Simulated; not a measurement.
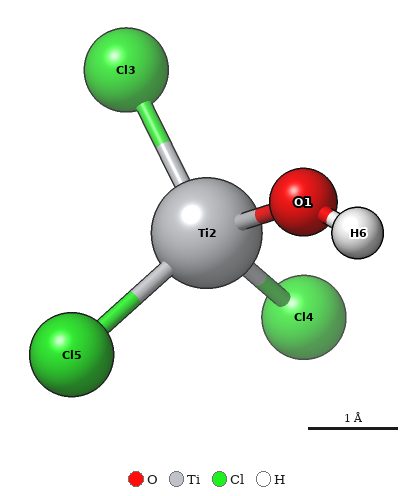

Figure 1. The structure (ball-and-stick view, seen at a tilt; atoms are numbered from 1 in the order of the input). Sticks mark near contacts. Bond lengths as drawn: Cl–Ti 2.18 Å, H–O 0.96 Å and O–Ti 1.74 Å.

**TiHCl3O: single-point calculation**

TiHCl3O, multiplicity 3, SMILES [OH][Ti]([Cl])([Cl])[Cl], set up with UKS PBE-QIDH/6-31G*.

The geometry comes from this level: PBE0-D4/def2-TZVP.

## Input file
```yaml
crystal:
  periodic: [false, false, false]
  atoms:
    - {symbol: O, position_ang: [-0.647879, 0.492350, 1.113319]}
    - {symbol: Ti, position_ang: [0.244393, -0.200434, -0.216534]}
    - {symbol: Cl, position_ang: [1.808781, -1.504665, 0.559568]}
    - {symbol: Cl, position_ang: [-1.122563, -1.330562, -1.482344]}
    - {symbol: Cl, position_ang: [1.118457, 1.404561, -1.403061]}
    - {symbol: H, position_ang: [-1.359289, 1.074550, 1.382953]}
basis:
  gaussian: {orbitals: "6-31G*"}
magnetization: {spin_polarized: true, initial_magnetization: 2}
hamiltonian: {xc: {name: PBE-QIDH}, pseudopotentials: {relativity: none}}
multiplicity: 3
output: {forces: true}
```

Command:
```bash
dft run in.yaml --threads 4 --pin off --events-out ev --progress --plain --max-ram 10444MiB
```

## What the program printed
```
Error: YAML parse error: error: line 14 column 1: unknown field `multiplicity`, expected one of crystal, accuracy, basis, kpoints, hamiltonian, magnetization, projection, total_charge, correlation, batch, efield, external_charges, scf, relax, neb, saddle, md, ramp, phonons, dielectric, real_time, elastic, magnetic_configurations, gw, evaluate, workflow, output, checkpoint, execution
  --> <input>:14:1
   |
12 | magnetization: {spin_polarized: true, initial_magnetization: 2}
13 | hamiltonian: {xc: {name: PBE-QIDH}, pseudopotentials: {relativity…
14 | multiplicity: 3
   | ^ unknown field `multiplicity`, expected one of crystal, accuracy, basis, kpoints, hamiltonian, magnetization, projection, total_charge, correlation, batch, efield, external_charges, scf, relax, neb, saddle, md, ramp, phonons, dielectric, real_time, elastic, magnetic_configurations, gw, evaluate, workflow, output, checkpoint, execution
15 | output: {forces: true}
   |
```

## What the run reported

```json
{"quantity": "outcome", "value": "refused by the program"}
{"quantity": "hardware", "value": "4 threads of Arm Neoverse V2, 23 GiB of memory available, shared host"}
```

This input holds a deliberate fault: key. The program refused the input: “YAML parse error: error: line 14 column 1: unknown field `multiplicity`, expected one of crystal, accuracy, basis, kpoints, hamiltonian, magnetization, projection, total_charge, correlation, batch, efield, external_charges, scf, relax, neb, saddle, md, ramp, phonons, dielectric, real_time, elastic, …”

The run behind this (6 atoms in its input) lasted 0.05 s of wall time on 4 threads of Intel Xeon Platinum 8488C. The machine was shared, and the program was a development build.
